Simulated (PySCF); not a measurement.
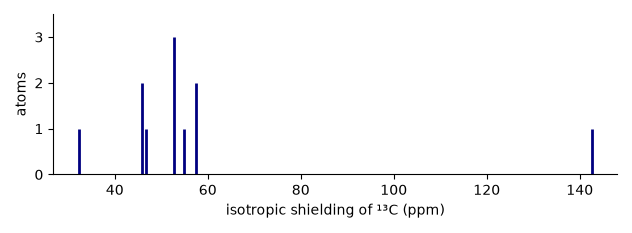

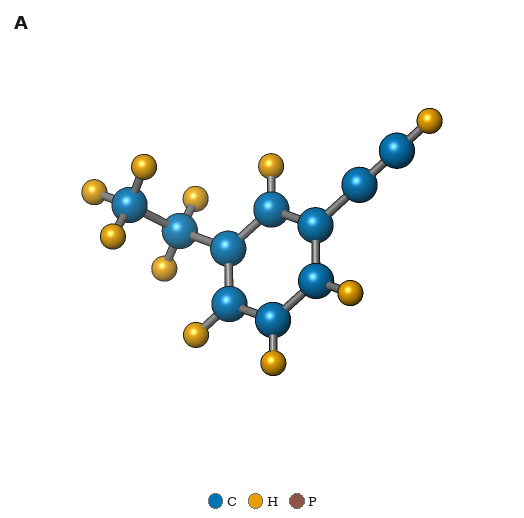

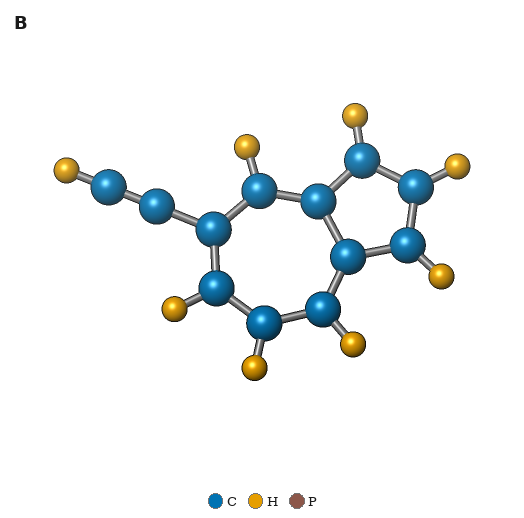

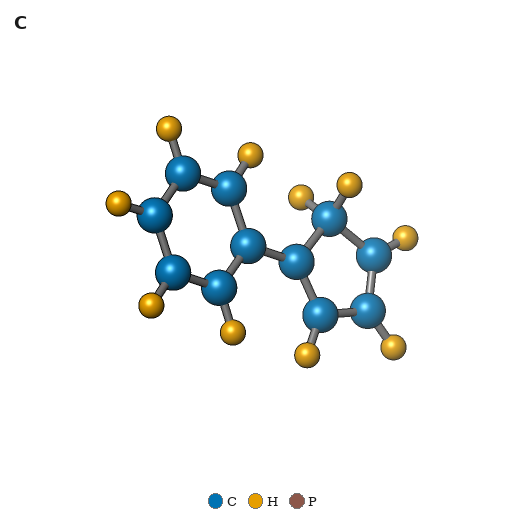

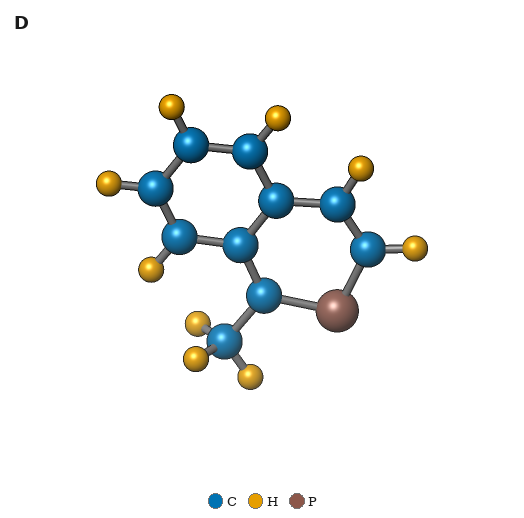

The sticks are computed shieldings of one of the molecules, for one fixed geometry (GFN2-xTB) with near-equal lines merged to their mean. Low shielding means a high chemical shift. Method: GIAO PBE0/pcSseg-1 NMR shielding, non-relativistic, gas phase (PySCF 2.14.0).

Match the spectrum to a structure.

Answer. C, `C1=CCC(c2ccccc2)=C1`. Its 11 C atoms give lines at 32.3, 45.8 (2 atoms), 46.7, 52.7 (3 atoms), 55.0, 57.5 (2 atoms), 142.5 ppm.

The geometry is semi-empirical. Around P such bond lengths and angles can be off by a tenth of an ångström or more and by several degrees, and values that hang on the shape move with them.

Time and hardware: 4 timed runs behind this (PBE0/pcSseg-1 NMR shielding; inputs of 20 to 21 atoms) needed 32 to 74 s of wall time each, on one thread of Arm Neoverse V1 or Arm Neoverse V2. The hosts were shared, so the times are rough.
